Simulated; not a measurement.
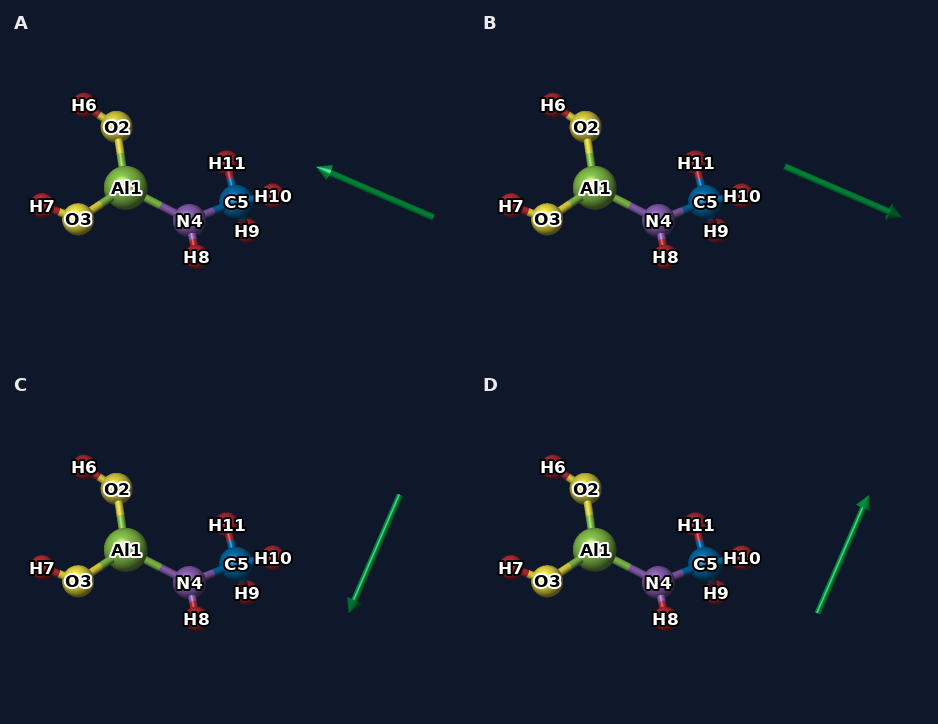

The same molecule four times, each with an arrow. Computed geometry: PBE0-D4/def2-TZVP optimisation. Method: RKS PBE0-D4/def2-TZVP.

Which arrow points along the dipole moment, from the negative to the positive end?

A. The dipole moment is 1.42 D; it points from the side of H9, H10 to the side of H7 (the outermost atoms at the two ends).

The PBE0-D4/def2-TZVP vibrational analysis behind this (11 atoms in its input) needed 3.6 min of wall time on 8 threads of Intel Xeon at 2.5 GHz. The host was shared, so the time is rough. The program was a development build.
